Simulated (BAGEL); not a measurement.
# HF/6-31G(d) (density fitting with qzvpp-jkfit, spherical functions) run of CH5BN2 (SMILES N#C[BH2-][NH3+])

What is the vertical ionisation energy of CH5BN2 at HF/6-31G* (density fitting with qzvpp-jkfit, spherical functions)? 

Program for the calculation: BAGEL 1.2.2.

3 further runs of the same task are left out: 2 that didn't finish, 1 set aside as unsound or not needed.

### 1 Starting point

CH5BN2 has 9 atoms, charge 0, and is taken as a singlet. SMILES: `N#C[BH2-][NH3+]`. The shape is that of a GFN2-xTB optimisation.

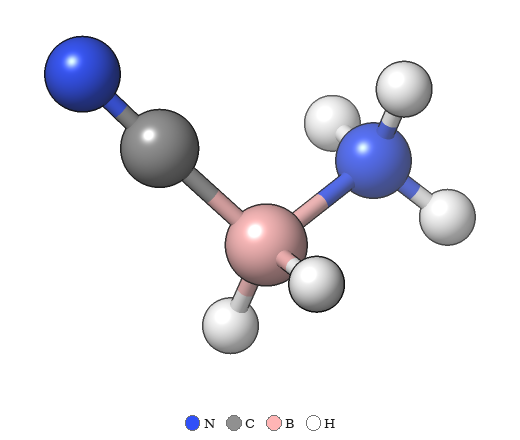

The structure, seen from a chosen angle (nitrogen blue, carbon grey, boron pink, hydrogen white).

### 2 The energy at HF/6-31G(d) (density fitting with qzvpp-jkfit, spherical functions)

Contents of input.json:

```json
{ "bagel" : [

{
  "title" : "molecule",
  "basis" : "6-31gs.json",
  "df_basis" : "qzvpp-jkfit",
  "angstrom" : true,
  "geometry" : [
    { "atom" : "N", "xyz" : [    2.091020,   -1.138890,   -1.100720 ] },
    { "atom" : "C", "xyz" : [    1.358000,   -0.360970,   -0.676530 ] },
    { "atom" : "B", "xyz" : [    0.336910,    0.649520,   -0.093730 ] },
    { "atom" : "N", "xyz" : [   -0.927070,   -0.289700,    0.408360 ] },
    { "atom" : "H", "xyz" : [   -0.087930,    1.383130,   -0.929170 ] },
    { "atom" : "H", "xyz" : [    0.760870,    1.203100,    0.870780 ] },
    { "atom" : "H", "xyz" : [   -0.589240,   -0.946050,    1.105580 ] },
    { "atom" : "H", "xyz" : [   -1.291650,   -0.800160,   -0.390120 ] },
    { "atom" : "H", "xyz" : [   -1.650910,    0.300020,    0.805560 ] }
  ]
},
{
  "title" : "hf"
},
{
  "title" : "print",
  "file" : "orbitals.molden",
  "orbitals" : true
}

]}
```

The basis set 6-31G* is read from a file made from the Basis Set Exchange's data (not shown).

Command:

```
$ BAGEL_NUM_THREADS=1 BAGEL input.json > input.out
```

Log:

```text
* using 1 threads per process

  ===============================================================
  ===============================================================

  *** Geometry ***

  { "atom" : "N", "xyz" : [      3.951455,     -2.152190,     -2.080059 ] },
  { "atom" : "C", "xyz" : [      2.566248,     -0.682134,     -1.278456 ] },
  { "atom" : "B", "xyz" : [      0.636668,      1.227415,     -0.177124 ] },
  { "atom" : "N", "xyz" : [     -1.751908,     -0.547454,      0.771689 ] },
  { "atom" : "H", "xyz" : [     -0.166164,      2.613737,     -1.755877 ] },
  { "atom" : "H", "xyz" : [      1.437836,      2.273530,      1.645536 ] },
  { "atom" : "H", "xyz" : [     -1.113502,     -1.787775,      2.089243 ] },
  { "atom" : "H", "xyz" : [     -2.440865,     -1.512083,     -0.737220 ] },
  { "atom" : "H", "xyz" : [     -3.119768,      0.566956,      1.522288 ] },

  Number of auxiliary basis functions:      394

  Since a DF basis is specified, we compute 2- and 3-index integrals:
    o Being stored without compression. Storage requirement is 0.014 GB

  Number of basis functions:       66
  Number of electrons      :       30

    * METHOD: MOLECULE                             0.20

  *** RHF ***

  === Nuclear Repulsion ===
    99.7180088559

      * DIIS with orbital gradients will be used.

  === RHF iteration (6-31gs.json) ===
      0       -174.17086448          0.02400626           0.03
      1       -174.30032256          0.01703687           0.03
      2       -174.37311220          0.00321705           0.03
      3       -174.37641148          0.00116094           0.03
      4       -174.37682229          0.00019352           0.03
      5       -174.37683966          0.00006984           0.03
      6       -174.37684246          0.00002490           0.03
      7       -174.37684298          0.00000905           0.03
      8       -174.37684307          0.00000530           0.03
      9       -174.37684309          0.00000334           0.03
     10       -174.37684310          0.00000106           0.03
     11       -174.37684310          0.00000031           0.03
     12       -174.37684310          0.00000009           0.03
     13       -174.37684310          0.00000003           0.03
     14       -174.37684310          0.00000001           0.03
    * SCF iteration converged.

    * Permanent dipole moment:
           (    2.683864,     0.169693,    -1.249252) a.u.

    * METHOD: HF                                   0.62

    * METHOD: PRINT                                0.01

  ===============================================================
```

Wall time 1.1 s (1 thread of Intel Xeon Platinum 8259CL at 2.50GHz (Skylake/Cascade Lake), shared host); peak memory 0.081 GiB.

### 3 The doublet cation at the same level

Contents of input.json:

```json
{ "bagel": [

{
  "title": "molecule",
  "basis": "6-31gs.json",
  "df_basis": "qzvpp-jkfit",
  "angstrom": "true",
  "geometry": [
    { "atom": "N", "xyz": [       2.091020,      -1.138890,      -1.100720 ] },
    { "atom": "C", "xyz": [       1.358000,      -0.360970,      -0.676530 ] },
    { "atom": "B", "xyz": [       0.336910,       0.649520,      -0.093730 ] },
    { "atom": "N", "xyz": [      -0.927070,      -0.289700,       0.408360 ] },
    { "atom": "H", "xyz": [      -0.087930,       1.383130,      -0.929170 ] },
    { "atom": "H", "xyz": [       0.760870,       1.203100,       0.870780 ] },
    { "atom": "H", "xyz": [      -0.589240,      -0.946050,       1.105580 ] },
    { "atom": "H", "xyz": [      -1.291650,      -0.800160,      -0.390120 ] },
    { "atom": "H", "xyz": [      -1.650910,       0.300020,       0.805560 ] }
  ]
},

{
  "title": "uhf",
  "charge": 1,
  "nopen": 1
},

{
  "title": "print",
  "file": "orbitals.molden",
  "orbitals": "true"
}

]}
```

The basis set 6-31G* is read from a file made from the Basis Set Exchange's data (not shown).

Command:

```
$ BAGEL_NUM_THREADS=1 BAGEL input.json > input.out
```

Log:

```text
* using 1 threads per process

  ===============================================================
  ===============================================================

  *** Geometry ***

  { "atom" : "N", "xyz" : [      3.951455,     -2.152190,     -2.080059 ] },
  { "atom" : "C", "xyz" : [      2.566248,     -0.682134,     -1.278456 ] },
  { "atom" : "B", "xyz" : [      0.636668,      1.227415,     -0.177124 ] },
  { "atom" : "N", "xyz" : [     -1.751908,     -0.547454,      0.771689 ] },
  { "atom" : "H", "xyz" : [     -0.166164,      2.613737,     -1.755877 ] },
  { "atom" : "H", "xyz" : [      1.437836,      2.273530,      1.645536 ] },
  { "atom" : "H", "xyz" : [     -1.113502,     -1.787775,      2.089243 ] },
  { "atom" : "H", "xyz" : [     -2.440865,     -1.512083,     -0.737220 ] },
  { "atom" : "H", "xyz" : [     -3.119768,      0.566956,      1.522288 ] },

  Number of auxiliary basis functions:      394

  Since a DF basis is specified, we compute 2- and 3-index integrals:
    o Being stored without compression. Storage requirement is 0.014 GB

  Number of basis functions:       66
  Number of electrons      :       30

    * METHOD: MOLECULE                             0.20

  *** Open-shell HF ***

  === Nuclear Repulsion ===
    99.7180088559

      * DIIS with orbital gradients will be used.

  === UHF iteration (6-31gs.json) ===
      0       -173.75633077          0.04945843           0.07
      1       -173.87294449          0.04189368           0.07
      2       -173.89767119          0.03722614           0.07
      3       -173.99532243          0.00334829           0.07
      4       -173.99978692          0.00241036           0.07
      5       -174.00252648          0.00212345           0.07
      6       -174.00447919          0.00208137           0.07
      7       -174.01196311          0.00159699           0.07
      8       -174.01424622          0.00208066           0.07
      9       -174.01744589          0.00069747           0.08
     10       -174.01747667          0.00084964           0.07
     11       -174.01807143          0.00023204           0.07
     12       -174.01808863          0.00024837           0.07
     13       -174.01812340          0.00007094           0.07
     14       -174.01812699          0.00003271           0.07
     15       -174.01812829          0.00000874           0.07
     16       -174.01812861          0.00000253           0.07
     17       -174.01812884          0.00000159           0.07
     18       -174.01812898          0.00000124           0.07
     19       -174.01812910          0.00000121           0.07
     20       -174.01812927          0.00000089           0.07
     21       -174.01812936          0.00000067           0.07
     22       -174.01812940          0.00000045           0.07
     23       -174.01812940          0.00000033           0.07
     24       -174.01812941          0.00000024           0.07
     25       -174.01812942          0.00000011           0.07
     26       -174.01812943          0.00000007           0.06
     27       -174.01812943          0.00000005           0.06
     28       -174.01812943          0.00000004           0.06
     29       -174.01812943          0.00000003           0.06
     30       -174.01812943          0.00000003           0.06
     31       -174.01812943          0.00000003           0.06
     32       -174.01812943          0.00000002           0.06
     33       -174.01812943          0.00000002           0.06
     34       -174.01812943          0.00000002           0.06
     35       -174.01812943          0.00000002           0.06
     36       -174.01812943          0.00000002           0.06
     37       -174.01812943          0.00000002           0.06
     38       -174.01812943          0.00000001           0.06
     39       -174.01812943          0.00000001           0.06
     40       -174.01812943          0.00000001           0.06
    * SCF iteration converged.

    * S^2 (UHF) is 0.7663

    * Permanent dipole moment:
           (    1.241479,     0.337569,    -0.551990) a.u.

    * METHOD: UHF                                  2.84

    * METHOD: PRINT                                0.01

  ===============================================================
```

It took 3.3 s on 1 thread of Intel Xeon Platinum 8259CL at 2.50GHz (Skylake/Cascade Lake), shared host; peak memory 0.081 GiB.

### 4 Results

At HF/6-31G* (density fitting with qzvpp-jkfit, spherical functions):

| quantity | value |
| --- | --- |
| singlet CH5BN2: total energy | -174.37684 Eh |
| singlet CH5BN2: dipole moment | 7.54 D |
| singlet CH5BN2: HOMO energy | -11.13 eV |
| singlet CH5BN2: LUMO energy | 3.92 eV |
| singlet CH5BN2: HOMO–LUMO gap | 15.05 eV |
| doublet cation: total energy | -174.01813 Eh |
| doublet cation: ⟨S²⟩ | 0.766 |
| vertical ionisation energy (to the doublet cation) | 9.761 eV |

**Reading.** Removing an electron at fixed nuclei costs 9.76 eV (225 kcal/mol). The negative HOMO energy of the first species, 11.13 eV, lies 1.37 eV above that difference.
